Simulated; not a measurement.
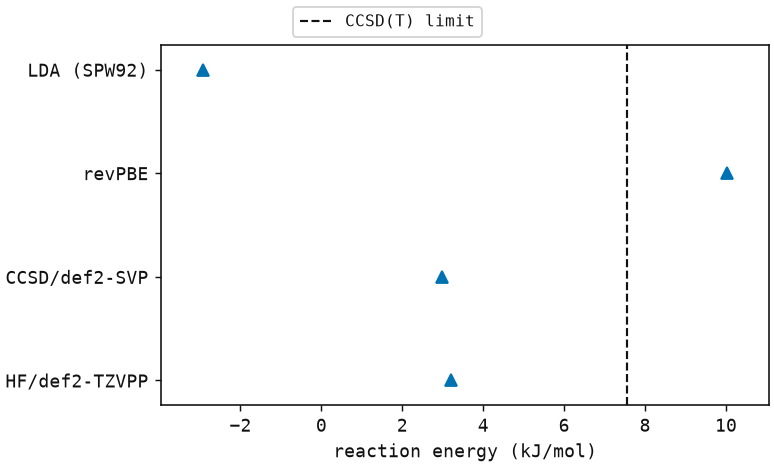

Electronic reaction energy of CH₅BClN (CNBCl) + NH₃ (N) → CH₇BN₂ (CNBN) + HCl (Cl) (SMILES in brackets) at several levels (functionals in def2-TZVPP unless a basis is named), isolated molecules at PBE0-D4 triple-zeta geometries, minima by their frequencies, no zero-point or thermal terms. The line is frozen-core CCSD(T) at the basis limit (MP2 extrapolated from triple and quadruple zeta, plus CCSD(T) less MP2 in a smaller set). The distance of CCSD/def2-SVP to the limit includes basis error.

Question: Which level comes closest to the line (CCSD(T) limit), and which misses most?

Answer: Closest revPBE (10.0 kJ/mol), against 7.6 kJ/mol; farthest LDA (SPW92) (−2.9 kJ/mol).

Question: Give the values.

Answer:
```csv
level,kJ/mol,less CCSD(T) limit
LDA (SPW92),−2.9,−10.5
revPBE,10.0,2.5
CCSD/def2-SVP,3.0,−4.6
HF/def2-TZVPP,3.2,−4.3
CCSD(T) limit,7.6,0.0
```

Known limits of this run: one conformer of each flexible molecule.
